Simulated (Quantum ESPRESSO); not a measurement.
## Strain and the band edges of Na3TeBr (invented, antiperovskite type)

Wanted: volume and shear deformation potentials of Na3TeBr (invented, antiperovskite type), with elastic constants from the same runs. The cell was relaxed beforehand at this level; its volume lies 26.4 % under that of the starting entry.

Method: DFT PBE, scalar-relativistic, plane waves, GBRV ultrasoft pseudopotentials, in Quantum ESPRESSO 7.5.

## (1) The starting structure

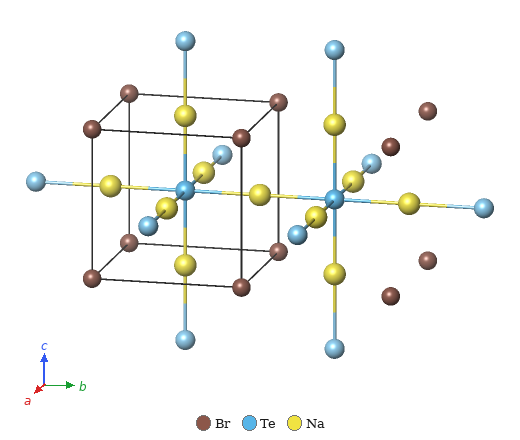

Start, viewed slightly off an axis; bromine brown, tellurium blue, sodium yellow. 1×2×1 cells are drawn. Some periodic images of atoms are drawn too.

## (2) Ground state

The self-consistent density of the unstrained cell, on which its band runs build.

Contents of scf.in:

```
 &control
    calculation='scf',
    prefix='x',
    outdir='./tmp',
    pseudo_dir='./pseudo',
    tprnfor=.true.,
    tstress=.true.,
 /
 &system
    ibrav=0,
    nat=5,
    ntyp=3,
    ecutwfc=45.0,
    ecutrho=270.0,
    occupations='fixed',
    nbnd=22,
 /
 &electrons
    conv_thr=1.0d-12,
    mixing_beta=0.7,
    electron_maxstep=100,
 /
ATOMIC_SPECIES
 Br     79.9040  Br.upf
 Te    127.6000  Te.upf
 Na     22.9898  Na.upf
CELL_PARAMETERS angstrom
     5.833507903    0.000000000    0.000000000
     0.000000000    5.833507903    0.000000000
     0.000000000    0.000000000    5.833507903
ATOMIC_POSITIONS crystal
 Br     0.000000000   0.000000000   0.000000000
 Te     0.500000000   0.500000000   0.500000000
 Na     0.500000000   0.500000000   0.000000000
 Na     0.500000000   0.000000000   0.500000000
 Na     0.000000000   0.500000000   0.500000000
K_POINTS automatic
 4 4 4 0 0 0
```

Command:

```bash
> OMP_NUM_THREADS=1 mpirun -n 4 pw.x -nk 4 -in scf.in > scf.out
```

Log:

```text
Program PWSCF v.7.5

     This program is part of the open-source Quantum ESPRESSO suite
     for quantum simulation of materials; please cite
         "P. Giannozzi et al., J. Phys.:Condens. Matter 21 395502 (2009);
         "P. Giannozzi et al., J. Phys.:Condens. Matter 29 465901 (2017);
         "P. Giannozzi et al., J. Chem. Phys. 152 154105 (2020);
     in publications or presentations arising from this work. More details at

     Message from routine setup:
[...]
Total force =     0.000000     Total SCF correction =     0.000000

     Computing stress (Cartesian axis) and pressure

          total   stress  (Ry/bohr**3)                   (kbar)     P=       -0.25
[...]
0.00000000  -0.00000169   0.00000000            0.00       -0.25        0.00
   0.00000000   0.00000000  -0.00000169            0.00        0.00       -0.25

     Writing all to output data dir ./tmp/x.save/ :
     XML data file, charge density, pseudopotentials, collected wavefunctions

   JOB DONE.
[key lines of the parts left out:]
!    total energy              =    -359.73660575 Ry
convergence has been achieved in  14 iterations
```

Wall time 17 s (4 MPI ranks of Arm Neoverse V2, shared host); peak memory 0.19 GiB.

This step gave:

```
free energy                  : -4894.4659 eV
energy per atom              : -978.8932 eV
volume per atom              : 39.70 Å³
pressure                     : -0.02500 GPa
gap on the ground-state mesh : 2.408 eV
```

At this level the gap is 2.41 eV on the k-mesh of the self-consistent run, which can miss the band edges.

## (3) Effective masses

The curvature is taken from levels at small steps around each extremum, in 13 directions and at two step lengths.

Contents of bands.in:

```
 &control
  verbosity = 'high'
    calculation='bands',
    prefix='x',
    outdir='./tmp',
    pseudo_dir='./pseudo',
 /
 &system
  nbnd = 31
    ibrav=0,
    nat=5,
    ntyp=3,
    ecutwfc=45.0,
    ecutrho=270.0,
    occupations='fixed',
 /
 &electrons
  diago_full_acc = .true.
  diago_thr_init = 1.0d-9
    conv_thr=1.0d-12,
    mixing_beta=0.7,
    electron_maxstep=100,
 /
ATOMIC_SPECIES
 Br     79.9040  Br.upf
 Te    127.6000  Te.upf
 Na     22.9898  Na.upf
CELL_PARAMETERS angstrom
     5.833507903    0.000000000    0.000000000
     0.000000000    5.833507903    0.000000000
     0.000000000    0.000000000    5.833507903
ATOMIC_POSITIONS crystal
 Br     0.000000000   0.000000000   0.000000000
 Te     0.500000000   0.500000000   0.500000000
 Na     0.500000000   0.500000000   0.000000000
 Na     0.500000000   0.000000000   0.500000000
 Na     0.000000000   0.500000000   0.500000000
K_POINTS crystal
 106
   0.000000000  0.000000000  0.000000000 1
   0.007427453  0.000000000  0.000000000 1
   0.000000000  0.007427453  0.000000000 1
   0.000000000  0.000000000  0.007427453 1
   0.005252002  0.005252002  0.000000000 1
   0.005252002 -0.005252002  0.000000000 1
   0.005252002  0.000000000  0.005252002 1
   0.005252002  0.000000000 -0.005252002 1
      [... 98 more points cut here ...]
```

Command:

```bash
> OMP_NUM_THREADS=1 mpirun -n 4 pw.x -nk 4 -in bands.in > bands.out
```

Log:

```text
[banner, memory and clock lines left out]
Program PWSCF v.7.5

     Atomic positions and unit cell read from directory:
     ./tmp/x.save/

     Message from routine setup:
     using ibrav=0 with symmetry is DISCOURAGED, use correct ibrav instead

     G-vector sticks info

     bravais-lattice index     =            0
     lattice parameter (alat)  =      11.0237  a.u.
     unit-cell volume          =    1339.6334 (a.u.)^3
     number of atoms/cell      =            5
     number of atomic types    =            3
     number of electrons       =        40.00
[...]
7.0132   7.0145   7.9643   7.9653   7.9653   8.6095   8.6245

          k = 0.0000 0.0000 0.0074 (  6859 PWs)   bands (ev):

[...]
7.0132   7.0145   7.9643   7.9653   7.9653   8.6095   8.6245

     [... levels at further points cut ...]
          k = 0.0161-0.0161-0.0161 (  6862 PWs)   bands (ev):

[...]
-22.9971 -22.9563 -22.9562 -22.9562 -12.3576  -8.7994  -0.7752  -0.7752
    -0.7716  -0.0563  -0.0496  -0.0496   2.3697   4.4224   4.4224   7.0012
     7.0012   7.0135   7.9474   7.9659   7.9659   8.5607   8.5607

     XML data file, pseudopotentials, collected wavefunctions
```

It took 64 s on 4 MPI ranks; peak memory 0.14 GiB; 4.3 min of CPU time.

Numbers from this step:

- gap: 2.408 eV
- least direct gap at the extrema: 2.408 eV

Principal masses from central differences at 0.008 and 0.03 1/Å; none where several bands meet, where no mass tensor could be fitted or where the gap at the point is too small for a parabola; 0.04 and 0.08 1/Å away from Γ, extrapolated to zero step, since the plane-wave count jumps with k. Band extrema:

```tsv
band	point	k1	k2	k3	valleys in the zone	degeneracy	E - E_VBM (eV)	direct gap there (eV)	m1 (m_e)	m2 (m_e)	m3 (m_e)	DOS mass of one valley (m_e)	conductivity mass (m_e)	non-parabolicity (1/eV)
conduction	Γ	0	0	0	1	1	2.408	2.408	0.318	0.318	0.318	0.318	0.318	-
valence	Γ	0	0	0	1	3	0	2.408	-	-	-	-	-	-
```

The refined gap is 2.408 eV, within a few meV of the value on the ground-state mesh. The valence top is threefold here, which spin–orbit coupling would split.

## (4) Ground state of the strained cell: uniform, +1 %

Uniform scaling of the cell gives the volume potentials and the stiffness against it.

The cell differs from the one that the last finished run ended in (a 5.834 → 5.892 Å, b 5.834 → 5.892 Å, c 5.834 → 5.892 Å).

Edit scf.in of step 2 so:

```diff
@@ -18,3 +18,3 @@
  &electrons
-    conv_thr=1.0d-12,
+    conv_thr=1.0d-10,
     mixing_beta=0.7,
@@ -27,5 +27,5 @@
 CELL_PARAMETERS angstrom
-     5.833507903    0.000000000    0.000000000
-     0.000000000    5.833507903    0.000000000
-     0.000000000    0.000000000    5.833507903
+     5.891842982    0.000000000    0.000000000
+     0.000000000    5.891842982    0.000000000
+     0.000000000    0.000000000    5.891842982
 ATOMIC_POSITIONS crystal
```

Command:

```bash
> OMP_NUM_THREADS=1 mpirun -n 4 pw.x -nk 4 -in scf.in > scf.out
```

Log:

```text
[banner, memory and clock lines left out]
Program PWSCF v.7.5

     Message from routine setup:
     using ibrav=0 with symmetry is DISCOURAGED, use correct ibrav instead

     G-vector sticks info

     bravais-lattice index     =            0
     lattice parameter (alat)  =      11.1340  a.u.
     unit-cell volume          =    1380.2257 (a.u.)^3
     number of atoms/cell      =            5
     number of atomic types    =            3
     number of electrons       =        40.00
[...]
atom    5 type  3   force =     0.00000000    0.00000000    0.00000000

     Total force =     0.000000     Total SCF correction =     0.000000

     Computing stress (Cartesian axis) and pressure

          total   stress  (Ry/bohr**3)                   (kbar)     P=       -3.82
[...]
0.00000000  -0.00002599   0.00000000            0.00       -3.82        0.00
   0.00000000   0.00000000  -0.00002599            0.00        0.00       -3.82

     XML data file, charge density, pseudopotentials, collected wavefunctions
[key lines of the parts left out:]
!    total energy              =    -359.73609547 Ry
convergence has been achieved in  11 iterations
```

Elapsed: 15 s, on 4 MPI ranks; peak memory 0.19 GiB.

The run ends at a pressure of -0.38 GPa.

## (5) Strained cell: uniform, +1 %

The levels at the band extrema in this cell.

Contents of bands.in:

```
 &control
  verbosity = 'high'
    calculation='bands',
    prefix='x',
    outdir='./tmp',
    pseudo_dir='./pseudo',
 /
 &system
  nbnd = 29
    ibrav=0,
    nat=5,
    ntyp=3,
    ecutwfc=45.0,
    ecutrho=270.0,
    occupations='fixed',
 /
 &electrons
  diago_full_acc = .true.
  diago_thr_init = 1.0d-9
    conv_thr=1.0d-10,
    mixing_beta=0.7,
    electron_maxstep=100,
 /
ATOMIC_SPECIES
 Br     79.9040  Br.upf
 Te    127.6000  Te.upf
 Na     22.9898  Na.upf
CELL_PARAMETERS angstrom
     5.891842982    0.000000000    0.000000000
     0.000000000    5.891842982    0.000000000
     0.000000000    0.000000000    5.891842982
ATOMIC_POSITIONS crystal
 Br     0.000000000   0.000000000   0.000000000
 Te     0.500000000   0.500000000   0.500000000
 Na     0.500000000   0.500000000   0.000000000
 Na     0.500000000   0.000000000   0.500000000
 Na     0.000000000   0.500000000   0.500000000
K_POINTS crystal
 2
   0.000000000  0.000000000  0.000000000 1
   0.000000000  0.000000000  0.000000000 1
```

Command:

```bash
> OMP_NUM_THREADS=1 mpirun -n 4 pw.x -nk 4 -in bands.in > bands.out
```

Log:

```text
[banner, memory and clock lines left out]
Program PWSCF v.7.5

     Atomic positions and unit cell read from directory:
     ./tmp/x.save/

     Message from routine setup:
     using ibrav=0 with symmetry is DISCOURAGED, use correct ibrav instead

     Message from routine divide_et_impera:
     suboptimal parallelization: some nodes have no k-points

     G-vector sticks info

     bravais-lattice index     =            0
     lattice parameter (alat)  =      11.1340  a.u.
     unit-cell volume          =    1380.2257 (a.u.)^3
     number of atoms/cell      =            5
[...]
-51.2605 -51.2601 -51.2601 -23.1960 -23.1960 -23.1960 -23.1946 -23.1946
   -23.1946 -23.1496 -23.1496 -23.1496 -12.4562  -8.9117  -0.8710  -0.8710
    -0.8710  -0.1885  -0.1885  -0.1885   2.1838   4.2344   4.2344   6.8411
     6.8411   6.8411   7.6878   7.6878   7.6878

          k = 0.0000 0.0000 0.0000 (  7075 PWs)   bands (ev):

   -51.2605 -51.2601 -51.2601 -23.1960 -23.1960 -23.1960 -23.1946 -23.1946
   -23.1946 -23.1496 -23.1496 -23.1496 -12.4562  -8.9117  -0.8710  -0.8710
    -0.8710  -0.1885  -0.1885  -0.1885   2.1838   4.2344   4.2344   6.8411
     6.8411   6.8411   7.6878   7.6878   7.6878

     XML data file, pseudopotentials, collected wavefunctions
```

It took 2.9 s on 4 MPI ranks; peak memory 0.14 GiB; 11 s of CPU time.

From the highest filled level of the list; bands 1 to 20 are filled. Levels at the listed points:

```tsv
k1	k2	k3	band 18 (eV)	band 19 (eV)	band 20 (eV)	band 21 (eV)	band 22 (eV)	band 23 (eV)
0	0	0	0	0	0	2.372	4.423	4.423
0	0	0	0	0	0	2.372	4.423	4.423
```

## (6) Ground state of the strained cell: uniform, -1 %

The same strain reversed: the difference of the two runs gives the linear term.

The cell differs from the one that the last finished run ended in (a 5.892 → 5.775 Å, b 5.892 → 5.775 Å, c 5.892 → 5.775 Å).

Edit scf.in of step 4 so:

```diff
@@ -27,5 +27,5 @@
 CELL_PARAMETERS angstrom
-     5.891842982    0.000000000    0.000000000
-     0.000000000    5.891842982    0.000000000
-     0.000000000    0.000000000    5.891842982
+     5.775172824    0.000000000    0.000000000
+     0.000000000    5.775172824    0.000000000
+     0.000000000    0.000000000    5.775172824
 ATOMIC_POSITIONS crystal
```

Command:

```bash
> OMP_NUM_THREADS=1 mpirun -n 4 pw.x -nk 4 -in scf.in > scf.out
```

Log:

```text
[banner, memory and clock lines left out]
Program PWSCF v.7.5

     Message from routine setup:
     using ibrav=0 with symmetry is DISCOURAGED, use correct ibrav instead

     G-vector sticks info

     bravais-lattice index     =            0
     lattice parameter (alat)  =      10.9135  a.u.
     unit-cell volume          =    1299.8450 (a.u.)^3
     number of atoms/cell      =            5
     number of atomic types    =            3
     number of electrons       =        40.00
[...]
atom    5 type  3   force =     0.00000000    0.00000000    0.00000000

     Total force =     0.000000     Total SCF correction =     0.000000

     Computing stress (Cartesian axis) and pressure

          total   stress  (Ry/bohr**3)                   (kbar)     P=        3.85
[...]
0.00000000   0.00002616   0.00000000            0.00        3.85        0.00
   0.00000000   0.00000000   0.00002616            0.00        0.00        3.85

     XML data file, charge density, pseudopotentials, collected wavefunctions
[key lines of the parts left out:]
!    total energy              =    -359.73606711 Ry
convergence has been achieved in  12 iterations
```

Wall time 15 s (4 MPI ranks); peak memory 0.18 GiB.

The run ends at a pressure of 0.39 GPa.

## (7) Strained cell: uniform, -1 %

Edit bands.in of step 5 so:

```diff
@@ -28,5 +28,5 @@
 CELL_PARAMETERS angstrom
-     5.891842982    0.000000000    0.000000000
-     0.000000000    5.891842982    0.000000000
-     0.000000000    0.000000000    5.891842982
+     5.775172824    0.000000000    0.000000000
+     0.000000000    5.775172824    0.000000000
+     0.000000000    0.000000000    5.775172824
 ATOMIC_POSITIONS crystal
```

Command:

```bash
> OMP_NUM_THREADS=1 mpirun -n 4 pw.x -nk 4 -in bands.in > bands.out
```

Log:

```text
[banner, memory and clock lines left out]
Program PWSCF v.7.5

     Atomic positions and unit cell read from directory:
     ./tmp/x.save/

     Message from routine setup:
     using ibrav=0 with symmetry is DISCOURAGED, use correct ibrav instead

     Message from routine divide_et_impera:
     suboptimal parallelization: some nodes have no k-points

     G-vector sticks info

     bravais-lattice index     =            0
     lattice parameter (alat)  =      10.9135  a.u.
     unit-cell volume          =    1299.8450 (a.u.)^3
     number of atoms/cell      =            5
[...]
-50.8600 -50.8595 -50.8595 -22.7961 -22.7961 -22.7961 -22.7940 -22.7940
   -22.7940 -22.7579 -22.7579 -22.7579 -12.2539  -8.6821  -0.6724  -0.6724
    -0.6724   0.0992   0.0992   0.0992   2.5421   4.6050   4.6050   7.1938
     7.1938   7.1938   8.2545   8.2545   8.2545

          k = 0.0000 0.0000 0.0000 (  6619 PWs)   bands (ev):

   -50.8600 -50.8595 -50.8595 -22.7961 -22.7961 -22.7961 -22.7940 -22.7940
   -22.7940 -22.7579 -22.7579 -22.7579 -12.2539  -8.6821  -0.6724  -0.6724
    -0.6724   0.0992   0.0992   0.0992   2.5421   4.6050   4.6050   7.1938
     7.1938   7.1938   8.2545   8.2545   8.2545

     XML data file, pseudopotentials, collected wavefunctions
```

Wall time 2.9 s (4 MPI ranks); peak memory 0.14 GiB; 11 s of CPU time.

From the highest filled level of the list; bands 1 to 20 are filled. Levels at the listed points:

```tsv
k1	k2	k3	band 18 (eV)	band 19 (eV)	band 20 (eV)	band 21 (eV)	band 22 (eV)	band 23 (eV)
0	0	0	0	0	0	2.443	4.506	4.506
0	0	0	0	0	0	2.443	4.506	4.506
```

## (8) Ground state of the strained cell: along z, +1 %

A stretch along z lowers the symmetry: it can split degenerate edges and shift valleys on the z axis against those on x and y.

The cell differs from the one that the last finished run ended in (a 5.775 → 5.834 Å, b 5.775 → 5.834 Å, c 5.775 → 5.892 Å).

Edit scf.in of step 6 so:

```diff
@@ -27,5 +27,5 @@
 CELL_PARAMETERS angstrom
-     5.775172824    0.000000000    0.000000000
-     0.000000000    5.775172824    0.000000000
-     0.000000000    0.000000000    5.775172824
+     5.833507903    0.000000000    0.000000000
+     0.000000000    5.833507903    0.000000000
+     0.000000000    0.000000000    5.891842982
 ATOMIC_POSITIONS crystal
```

Command:

```bash
> OMP_NUM_THREADS=1 mpirun -n 4 pw.x -nk 4 -in scf.in > scf.out
```

Log:

```text
[banner, memory and clock lines left out]
Program PWSCF v.7.5

     Message from routine setup:
     using ibrav=0 with symmetry is DISCOURAGED, use correct ibrav instead

     G-vector sticks info

     bravais-lattice index     =            0
     lattice parameter (alat)  =      11.0237  a.u.
     unit-cell volume          =    1353.0298 (a.u.)^3
     number of atoms/cell      =            5
     number of atomic types    =            3
     number of electrons       =        40.00
[...]
atom    5 type  3   force =     0.00000000    0.00000000    0.00000000

     Total force =     0.000000     Total SCF correction =     0.000000

     Computing stress (Cartesian axis) and pressure

          total   stress  (Ry/bohr**3)                   (kbar)     P=       -1.47
[...]
0.00000000  -0.00000327   0.00000000            0.00       -0.48        0.00
   0.00000000   0.00000000  -0.00002336            0.00        0.00       -3.44

     XML data file, charge density, pseudopotentials, collected wavefunctions
[key lines of the parts left out:]
!    total energy              =    -359.73645700 Ry
convergence has been achieved in  11 iterations
```

The job ended after 19 s (4 MPI ranks; peak memory 0.19 GiB; 78 s of CPU time).

The run ends at a pressure of -0.15 GPa.

## (9) Strained cell: along z, +1 %

Edit bands.in of step 7 so:

```diff
@@ -28,5 +28,5 @@
 CELL_PARAMETERS angstrom
-     5.775172824    0.000000000    0.000000000
-     0.000000000    5.775172824    0.000000000
-     0.000000000    0.000000000    5.775172824
+     5.833507903    0.000000000    0.000000000
+     0.000000000    5.833507903    0.000000000
+     0.000000000    0.000000000    5.891842982
 ATOMIC_POSITIONS crystal
```

Command:

```bash
> OMP_NUM_THREADS=1 mpirun -n 4 pw.x -nk 4 -in bands.in > bands.out
```

Log:

```text
[banner, memory and clock lines left out]
Program PWSCF v.7.5

     Atomic positions and unit cell read from directory:
     ./tmp/x.save/

     Message from routine setup:
     using ibrav=0 with symmetry is DISCOURAGED, use correct ibrav instead

     Message from routine divide_et_impera:
     suboptimal parallelization: some nodes have no k-points

     G-vector sticks info

     bravais-lattice index     =            0
     lattice parameter (alat)  =      11.0237  a.u.
     unit-cell volume          =    1353.0298 (a.u.)^3
     number of atoms/cell      =            5
[...]
-51.1513 -51.1179 -51.1175 -23.0858 -23.0858 -23.0547 -23.0537 -23.0537
   -23.0519 -23.0406 -23.0108 -23.0108 -12.3909  -8.8376  -0.8171  -0.8017
    -0.8017  -0.0966  -0.0966  -0.0946   2.2997   4.3244   4.3876   6.9432
     6.9432   6.9828   7.8488   7.8836   7.8836

          k = 0.0000 0.0000 0.0000 (  6915 PWs)   bands (ev):

   -51.1513 -51.1179 -51.1175 -23.0858 -23.0858 -23.0547 -23.0537 -23.0537
   -23.0519 -23.0406 -23.0108 -23.0108 -12.3909  -8.8376  -0.8171  -0.8017
    -0.8017  -0.0966  -0.0966  -0.0946   2.2997   4.3244   4.3876   6.9432
     6.9432   6.9828   7.8488   7.8836   7.8836

     XML data file, pseudopotentials, collected wavefunctions
```

Wall time 2.8 s (4 MPI ranks); peak memory 0.14 GiB.

From the highest filled level of the list; bands 1 to 20 are filled. Levels at the listed points:

```tsv
k1	k2	k3	band 18 (eV)	band 19 (eV)	band 20 (eV)	band 21 (eV)	band 22 (eV)	band 23 (eV)
0	0	0	-0.002	-0.002	0	2.394	4.419	4.482
0	0	0	-0.002	-0.002	0	2.394	4.419	4.482
```

(Continued in part 2 of 2.)

[Launcher and loader lines and one remark on files are left out of these logs.]

[Logs are printed without paths, hosts, clocks, repeated set-up lines and the standing remarks that a program may print on its own settings, such as how far it seeks lower states.]

[Hosts, paths, dates, database ids (printed as entryN), source tags and the programs' standing remarks are cut or masked in the printed files.]
